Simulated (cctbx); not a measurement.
# Structure factors of TiSb: free atoms against the crystal

TiSb (space group P6₃/mmc, No. 194), with a = 4.056 Å and c = 6.222 Å. Static structure factors of the conventional cell, from a density by PBE in GPAW (a 450 eV cutoff and 7 × 7 × 4 k-points), are set against those of free spherical atoms at the same places. The geometry is the one relaxed with PBE.

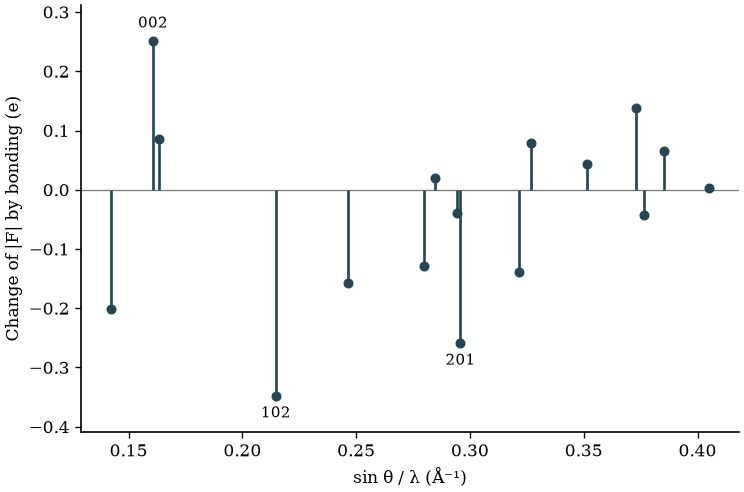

Among the reflections shown the largest change is on 102: |F| goes from 71.19 to 70.85 e, a change of −0.5 %.

```
reflection  d (Å)  free atoms (e)  crystal (e)  change (e)
       100  3.513            8.80         8.60      −0.201
       002  3.111           52.29        52.54       0.251
       101  3.059           74.86        74.94       0.085
       102  2.329           71.19        70.85      −0.348
       110  2.028          105.82       105.67      −0.158
       103  1.786           63.20        63.07      −0.128
       200  1.756            9.07         9.10       0.020
       112  1.699           44.83        44.78      −0.039
```

Whether TiSb takes this structure at room conditions isn't tested here.

Values given without a source come from calculations.

Wall times in the study that this comes from, which may hold more runs than are used here (TiSb), on shared hosts:

| program | run | level | atoms | k-mesh | cutoff | hardware | wall time |
| --- | --- | --- | --- | --- | --- | --- | --- |
| GPAW | SCF and density | PBE | 4 | 7×7×4 | 450 eV | 4 MPI ranks of Arm Neoverse N1 | 25 s |
| cctbx | structure factors | – | – | – | – | 1 thread of Arm Neoverse N1 | 0.53 s |

Each time is that of one step. Some steps read the files of earlier runs, which need not all be listed here.
